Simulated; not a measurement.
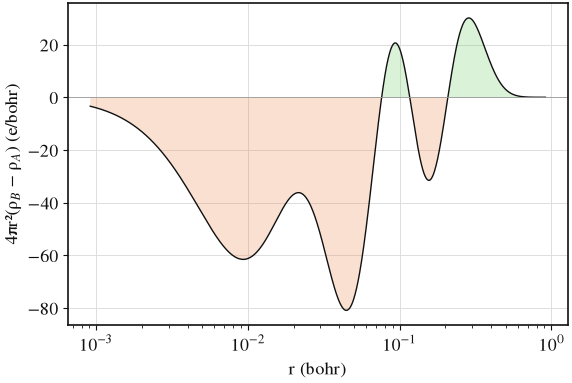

Two nuclei with the same 18 electrons, [Ar], were computed: Ac⁷¹⁺; Cs³⁷⁺. Computed with the in-house radial solver: non-relativistic Kohn-Sham, LDA (Slater exchange, Perdew-Wang correlation), spin-polarised, spherical densities, point nucleus.

The plot shows the radial density of run B less that of run A; on the logarithmic r axis, areas aren't charges.

### Which run is A and which is B? Where does the charge move?

A is Ac⁷¹⁺; B is Cs³⁷⁺. B holds 5.6 electrons more than A where the difference is positive (most at r = 0.28 bohr) and 5.6 electrons fewer where it is negative (most at r = 0.045 bohr), with no net change. The larger nuclear charge draws every shell in.

Run times: of two timed runs behind this, the shorter took 0.07 s of wall time and the longer 0.08 s, on one thread (processor not recorded).
